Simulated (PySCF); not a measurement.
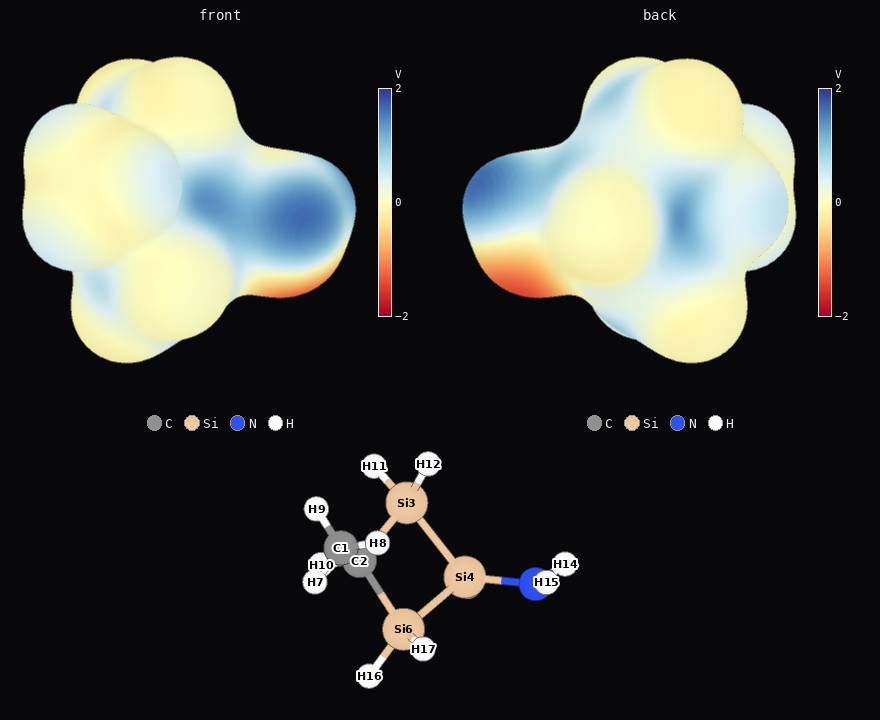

Figure. C$_{2}$H$_{11}$NSi$_{3}$. The electrostatic potential painted on the density surface at 0.002 e/bohr³, seen from the front and from behind; the colour scale runs from red (negative) to blue (positive). The bare structure is drawn below in the same view.

Geometry: GFN2-xTB.

Method: PySCF, PBE0/pcSseg-1, SCF density, gas phase, non-relativistic.

| atom | x (Å) | y (Å) | z (Å) |
| --- | --- | --- | --- |
| C | -2.2025 | -0.4027 | 0.8224 |
| C | -1.1749 | 0.4831 | 0.1268 |
| Si | 0.3744 | 0.9435 | 1.2064 |
| Si | 1.6805 | 0.4240 | -0.6772 |
| N | 2.8938 | -0.8137 | -0.6964 |
| Si | -0.3947 | -0.2777 | -1.4824 |
| H | -3.0387 | -0.6296 | 0.1612 |
| H | -1.7529 | -1.3458 | 1.1285 |
| H | -2.6020 | 0.0819 | 1.7130 |
| H | -1.6913 | 1.4103 | -0.1473 |
| H | 0.2601 | 2.2982 | 1.7685 |
| H | 0.4400 | 0.0691 | 2.3907 |
| H | 2.4146 | 1.5345 | -1.3064 |
| H | 3.8290 | -0.5898 | -0.3962 |
| H | 2.6527 | -1.7378 | -0.3771 |
| H | -0.9994 | 0.2812 | -2.7000 |
| H | -0.6957 | -1.7168 | -1.5444 |

Which sites attract a positive test charge, and which a negative one?

A positive charge is drawn to the negative regions and a negative charge to the positive ones. The most negative region (about −1.3 V, or −30 kcal/mol for a unit charge) lies over N5, the most positive (about +1.6 V, or +37 kcal/mol for a unit charge) over H14 and H15. N5 is a likely acceptor of a hydrogen bond.

How polar is the molecule by this calculation?

Its dipole moment is 1.13 D.

Timing: the PBE0/pcSseg-1 NMR shielding run behind this (17 atoms in its input) needed 62 s on one thread of Arm Neoverse N1, with a peak memory of 0.82 GiB. The host was shared with other jobs.
